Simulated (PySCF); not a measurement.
**C5H6O (SMILES CC1=CCC1=O): density, localisation and related maps**

Input file:

```
{"job": {"kind": "nmr", "xc": "PBE0", "basis": "pcSseg-1", "pop": false}, "charge": 0, "multiplicity": 1}
C      1.821100    -0.024600     0.005300
C      0.303600    -0.123500    -0.093500
C     -0.612500    -0.682400     0.755200
C     -1.890400     0.007900     0.058700
C     -0.619600     0.797500    -0.616800
O     -0.500500     1.878200    -1.152800
H      2.284000     1.017500    -0.188000
H      2.435400    -0.647400    -0.707800
H      2.053300    -0.149100     1.080800
H     -0.483700    -1.269100     1.689400
H     -2.485900    -0.597600    -0.599700
H     -2.476400     0.576400     0.718100
```

Run with:

```sh
OMP_NUM_THREADS=1 python probes_run.py task.json out
```

Geometry: GFN2-xTB, MD frame at 250 fs, 600 K.

Theory: PySCF, PBE0/pcSseg-1, SCF density, gas phase, non-relativistic.

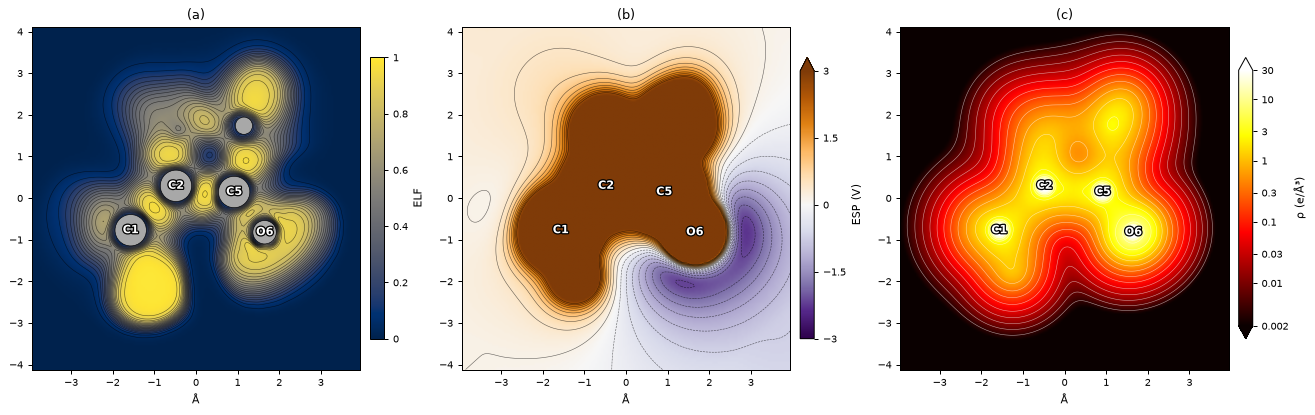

Figure 1. (a) electron localisation function; (b) electrostatic potential; (c) electron density on the plane of atoms C2, C5 and O6. Grey discs cover the atomic cores in the ELF map.

What do the fields say about this system?

Answer. Atoms in the plane: C and O.
C–O (1.21 Å): the density is about 3.2 e/Å³ at the midpoint; the ELF peaks at about 0.85 between the atoms (a multiple bond).
C–C (1.52 Å): ρ is about 1.6 e/Å³ halfway; the ELF peaks at about 0.95 between the atoms, as expected for a shared electron pair.
The ELF also peaks beside O6, away from the bonds: lone-pair regions.
In this plane, outside the dense part of the molecule, the potential is most negative (−2.3 V) near O6.

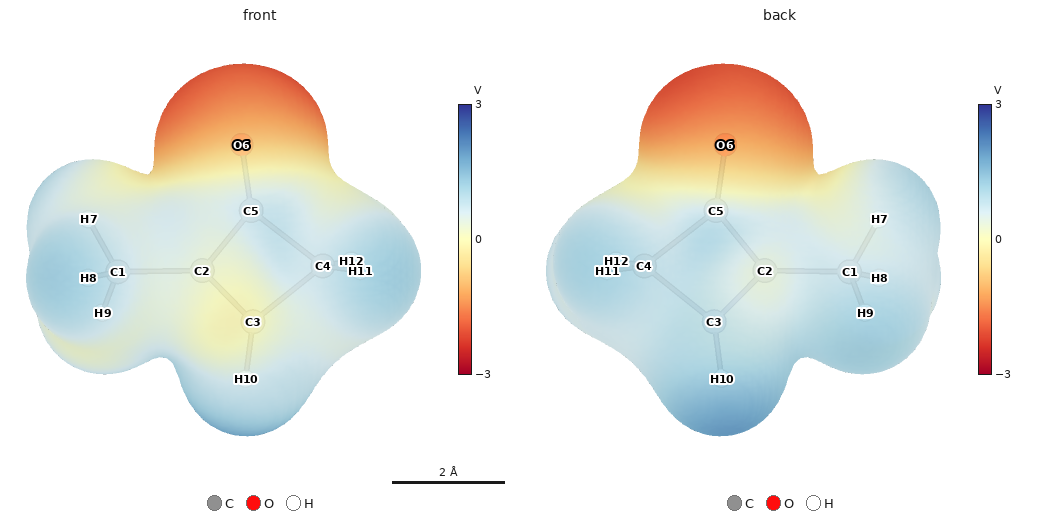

Figure 2. The electrostatic potential painted on the density surface at 0.004 e/bohr³, seen from the front and from behind; the colour scale runs from red (negative) to blue (positive).

Describe the electrostatic potential map.

Answer. The most negative region (about −2.1 V) lies over O6, the most positive (about +1.9 V) over H10. O6 is a likely acceptor of a hydrogen bond.

What dipole moment does the calculation give?

Answer. Its dipole moment is 3.44 D.

Timing: the PBE0/pcSseg-1 NMR shielding run behind this (12 atoms in its input) took 35 s of wall time on one thread (processor not recorded).
